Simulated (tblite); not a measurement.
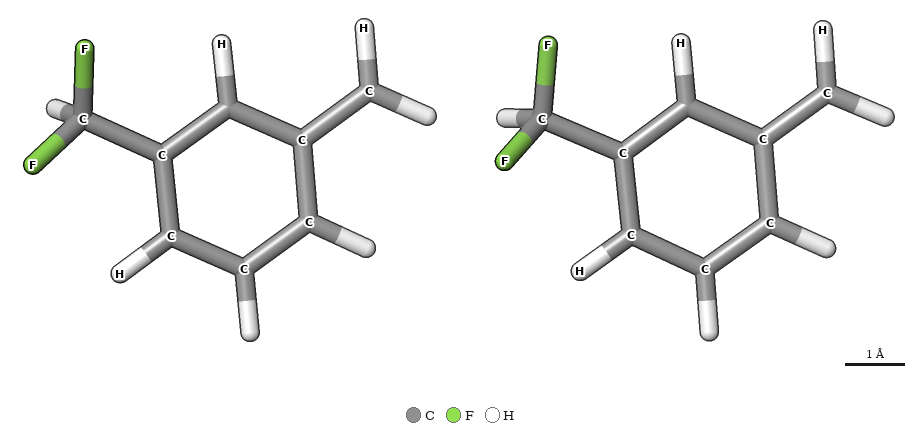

Two geometries of C8H7F2 (charge +1), drawn at one scale. One is the start of a relaxation, the other its converged end. Style: stick. Shown at a tilt.

These are results of tblite, GFN2-xTB geometry optimisation, gas phase, not measurements. 

Which one is relaxed?

Answer. The right one is the relaxed one. Over 74 geometry steps the energy falls by 0.243 eV. An F atom moves most after the best rigid fit: 0.29 Å. Largest moves by element: F 0.29 Å, H 0.24 Å, C 0.08 Å. Near-neighbour distances that change, for instance: C–C 1.439 → 1.366 Å, C–C 1.395 → 1.437 Å, C–C 1.403 → 1.372 Å, C–F 1.368 → 1.346 Å. Bond angles that change, for instance: C–C–H 108.9° → 112.5°, C–C–F 113.4° → 110.3°.

Time and hardware: the GFN2-xTB geometry optimisation behind this (17 atoms in its input) took 0.88 s of wall time on one thread of Intel Xeon Platinum 8259CL, with a peak memory of 0.18 GiB. The host was shared with other jobs.
